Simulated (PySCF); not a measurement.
Frequency calculation of CoNH

- system: CoNH, multiplicity 6
- method: UKS-based PBE0, Co def2-TZVP, N def2-TZVP, H def2-TZVP; non-relativistic Hamiltonian; density fitting (PySCF 2.14.0)

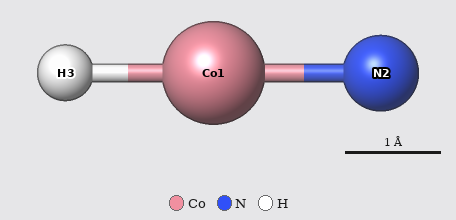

Fig. 1: The structure as given in the input (ball-and-stick view, seen on its broad side; atoms are numbered from 1 in the order of the input). Sticks mark near contacts. Bond lengths as drawn: Co–H 1.56 Å and Co–N 1.76 Å.

**The input**
```python
from pyscf import gto, scf, dft
mol = gto.M(atom='''
Co     0.000000     0.000000     0.312228
N     -0.000000     0.000000    -1.448732
H      0.000000     0.000000     1.871763''',
    basis={'Co': 'def2-TZVP', 'N': 'def2-TZVP', 'H': 'def2-TZVP'},
    charge=0, spin=5)
mf = dft.UKS(mol, xc='PBE0')
mf.grids.atom_grid = (75, 302)
aux = {'Co': 'def2-universal-JKFIT', 'N': 'def2-universal-JKFIT', 'H': 'def2-universal-JKFIT'}
mf = mf.density_fit(auxbasis=aux)
mf.conv_tol = 1e-09
mf.diis_space = 10
mf.max_cycle = 60
mf.verbose = 4
mf.kernel()
```

The script is an equivalent of the set-up of the self-consistent field. The run itself was carried out by a driver, which started from the orbitals of the step before it where there was one and computed the further properties.

Run on 2 threads of Arm Neoverse V1, 24 GiB of memory available, shared host.

Launched with:
```bash
OMP_NUM_THREADS=2 python axn.py task.json out
```

**What the program printed**
```
init E= -1437.6809750549
  alpha nocc = 20  HOMO = -0.301553885993243  LUMO = 0.0683164639283227
  beta  nocc = 15  HOMO = -0.279836598817659  LUMO = -0.149624123010234
  HOMO = -0.279836598818  LUMO = -0.14962412301  gap/eV = 3.54326
cycle= 1 E= -1437.68097505449  delta_E= 4.07e-10  |g|= 4.08e-05  |ddm|= 1.72e-05
  alpha nocc = 20  HOMO = -0.301562970761844  LUMO = 0.0683121903917687
  beta  nocc = 15  HOMO = -0.279847714874262  LUMO = -0.149623381671535
  HOMO = -0.279847714874  LUMO = -0.149623381672  gap/eV = 3.54358
cycle= 2 E= -1437.68097504575  delta_E= 8.74e-09  |g|= 0.000192  |ddm|= 7.88e-05
  alpha nocc = 20  HOMO = -0.301555690639236  LUMO = 0.0683157625361837
  beta  nocc = 15  HOMO = -0.279838254885494  LUMO = -0.149623584167841
  HOMO = -0.279838254885  LUMO = -0.149623584168  gap/eV = 3.54332
cycle= 3 E= -1437.68097505492  delta_E= -9.16e-09  |g|= 2.02e-06  |ddm|= 6.4e-05
  alpha nocc = 20  HOMO = -0.301555563524523  LUMO = 0.0683157365161549
  beta  nocc = 15  HOMO = -0.279838408481154  LUMO = -0.149623838842444
  HOMO = -0.279838408481  LUMO = -0.149623838842  gap/eV = 3.54332
cycle= 4 E= -1437.68097505492  delta_E= 2.27e-13  |g|= 1.58e-07  |ddm|= 1.3e-06
  alpha nocc = 20  HOMO = -0.30155560759601  LUMO = 0.068315736628211
  beta  nocc = 15  HOMO = -0.279838385791901  LUMO = -0.149623812436019
  HOMO = -0.279838385792  LUMO = -0.149623812436  gap/eV = 3.54332
Extra cycle  E= -1437.68097505493  delta_E= -8.64e-12  |g|= 2.39e-07  |ddm|= 4.4e-07
converged SCF energy = -1437.68097505493  <S^2> = 8.7739614  2S+1 = 6.0079818
```

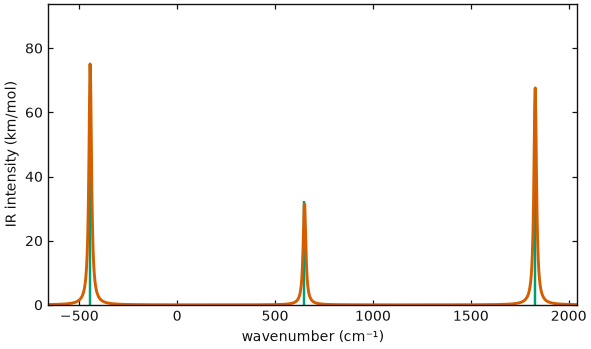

Fig. 2: Harmonic infrared spectrum, unscaled: sticks (degenerate modes added up, dark ones marked on the axis) with a Lorentzian envelope of 16 cm⁻¹ full width, scaled to the tallest stick; imaginary modes are drawn at negative wavenumbers. 4 modes from 444i to 1829 cm⁻¹, 2 imaginary beyond 8i (444i, 444i cm⁻¹): not a minimum. The strongest line is at 444i cm⁻¹ (75 km/mol). All modes, in cm⁻¹ (km/mol): 444i (38), 444i (38), 650 (32), 1829 (68).

**Key numbers**

```csv
quantity,value
outcome,converged
total energy,−1437.680975 hartree
⟨S²⟩,8.774
zero-point energy,0.005648 hartree
dipole moment,0.01 D
"wavenumbers, lowest and highest",444i and 1829 cm⁻¹
wall time,30 s (CPU time 53 s)
peak memory,0.78 GiB
```

**Remarks**

Checks after the run noted: the SCF density has lower symmetry than the nuclear frame.
